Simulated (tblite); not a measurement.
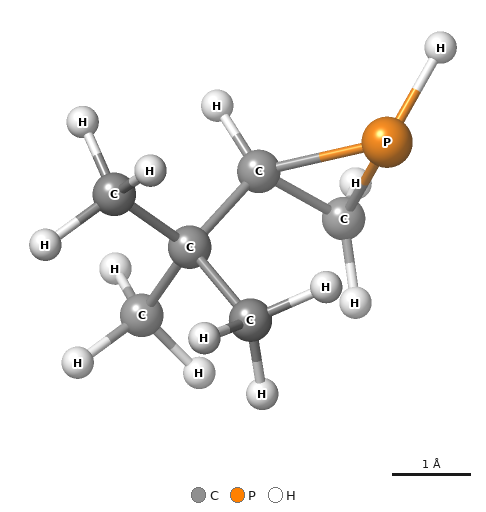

C6H13P, before the relaxation. A ball-and-stick model, seen from a free direction.

Theory: GFN2-xTB geometry optimisation, gas phase (tblite).

```xyz
20

C    -0.7987   -1.0311   -1.0692
C    -0.4978    0.1104   -0.1214
C    -1.3881    1.2936   -0.2681
C    -0.7644   -0.4463    1.2641
C     0.9466    0.4764   -0.3042
C     1.9264   -0.6363   -0.0517
P     2.0133    0.8041    1.1431
H    -0.3809   -1.9778   -0.6632
H    -0.3667   -0.8298   -2.0504
H    -1.9064   -1.2071   -1.1225
H    -1.0727    1.9820   -1.0813
H    -1.4027    1.9223    0.6628
H    -2.4646    1.0077   -0.4887
H    -1.7720   -0.1223    1.6013
H    -0.7696   -1.5665    1.1873
H     0.0089   -0.1258    1.9872
H     1.1737    1.0747   -1.2414
H     1.5226   -1.5617    0.3960
H     2.7365   -0.7208   -0.7813
H     3.2515    1.5653    0.9984
```

Where does the relaxation end?

Answer. After 83 geometry steps the energy has fallen by 25.2 kcal/mol. H20 moves most after the best rigid fit: 0.70 Å. Largest moves by element: H 0.70 Å, C 0.28 Å, P 0.15 Å. Near-neighbour distances that change, for instance: P7–H20 1.461 → 1.402 Å, C3–H13 1.135 → 1.088 Å, C5–H17 1.135 → 1.087 Å, C2–C3 1.488 → 1.531 Å. Bond angles that change, for instance: C5–P7–H20 120.6° → 94.6°, C6–P7–H20 112.1° → 95.2°, C2–C5–C6 115.2° → 122.3°. Among other motions, torsion angles change about C2–C4 by about 30°. Cost: 0.59 s on 1 thread of Arm Neoverse V1, on a shared host.

Final geometry:

```xyz
20

C    -0.9287   -0.9294   -1.2056
C    -0.5065    0.0345   -0.0905
C    -1.2714    1.3541   -0.2284
C    -0.8217   -0.5825    1.2717
C     0.9779    0.3301   -0.2510
C     2.0395   -0.6260    0.2070
P     1.9815    0.9402    1.1869
H    -0.3670   -1.8587   -1.1392
H    -0.7468   -0.4894   -2.1838
H    -1.9884   -1.1603   -1.1251
H    -1.0689    1.8183   -1.1915
H    -0.9640    2.0427    0.5563
H    -2.3430    1.1876   -0.1460
H    -1.8984   -0.6477    1.4119
H    -0.4104   -1.5851    1.3577
H    -0.4066    0.0354    2.0681
H     1.1888    0.8349   -1.1908
H     1.7240   -1.5146    0.7360
H     2.8911   -0.7946   -0.4384
H     2.9137    1.6214    0.3916
```

After the run, drawn alike:

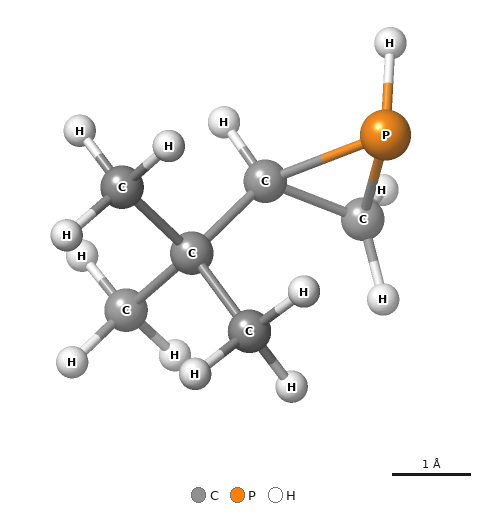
